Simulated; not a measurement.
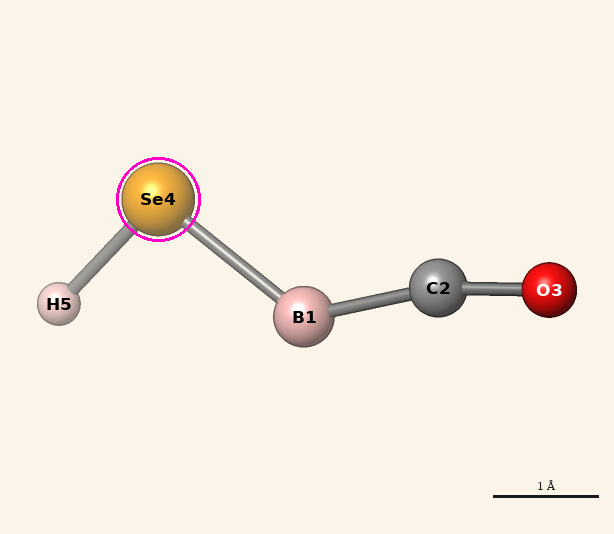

Orthographic view. Atoms fade into the background with distance from the viewer. Computed geometry: PBE0-D4/def2-TZVP optimisation. No frequency run is at hand to confirm it as a minimum.

**Which atoms are bonded to the circled atom?**

The circled atom is Se4; it is bonded to B1, H5.

**Which atom is nearest the viewer?**

O3, 1.0 Å in front of the mean position.

**What is the shortest path along bonds from the circled atom to O3?**

Se4–B1–C2–O3, 3 bonds; through space the two are 4.12 Å apart.

**Which two atoms are farthest apart in space?**

O3 and H5, 5.12 Å.

Cost: the PBE0-D4/def2-TZVP run behind this (5 atoms in its input) needed 23 s on 2 threads of AMD EPYC 7R43. The host was shared, so the time is rough. The program was a development build.
